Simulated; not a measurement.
```xyz
8

C    -0.8712   -0.9641    1.6538
Al   -0.0908   -0.6324   -0.1334
Li   -1.0693    1.2267   -2.3578
Sn    1.3918    0.0806   -2.0281
H    -1.5906   -1.7997    1.6320
H    -0.0793   -1.2220    2.3779
H    -1.3980   -0.0733    2.0362
H     1.0087    0.8356   -0.2214
```

Geometry: B3LYP-D3(BJ)/def2-SVP; core potentials replace the inner electrons of Sn.

Theory: isolated molecule in a Gaussian basis; Kohn-Sham density functional theory, functional PBE0.

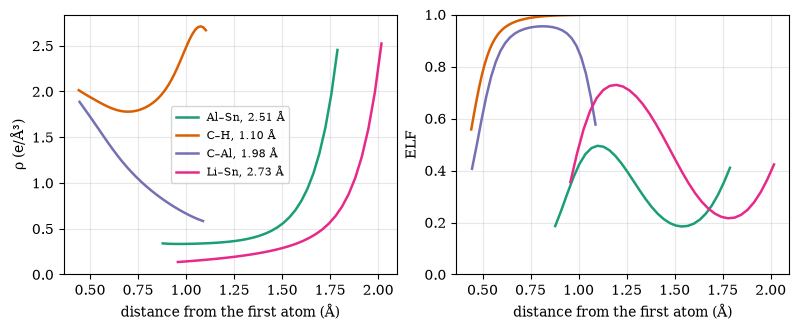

CH₄AlLiSn. Electron density and ELF along straight lines between neighbouring atoms. The curves leave out the atomic cores.

> What can be read from the curves?

Al–Sn (2.51 Å): the density is about 0.37 e/Å³ at the midpoint; the ELF is about 0.40 at the midpoint.
C–H (1.10 Å): the density is about 1.9 e/Å³ at the midpoint; the ELF climbs to about 1 towards the hydrogen, as it does in any bond to H; an ordinary covalent bond to hydrogen.
C–Al (1.98 Å): ρ is about 0.68 e/Å³ halfway; the ELF peaks at about 0.95 between the atoms; a polar covalent bond.
Li–Sn (2.73 Å): ρ at the midpoint is about 0.23 e/Å³; the ELF peaks at about 0.75 in the valence shell of Sn, 1.5 Å from its nucleus, and drops to about 0.20 between the two atoms.

Timing: the run behind this (8 atoms in its input) took 5.4 s on 2 threads of Arm Neoverse V2. Command: `dft run input.yaml --threads 2 --pin off --max-ram 4350MiB --events-out events.jsonl --progress --plain --runs-dir runs`. The host was shared with other jobs. The program was a development build.
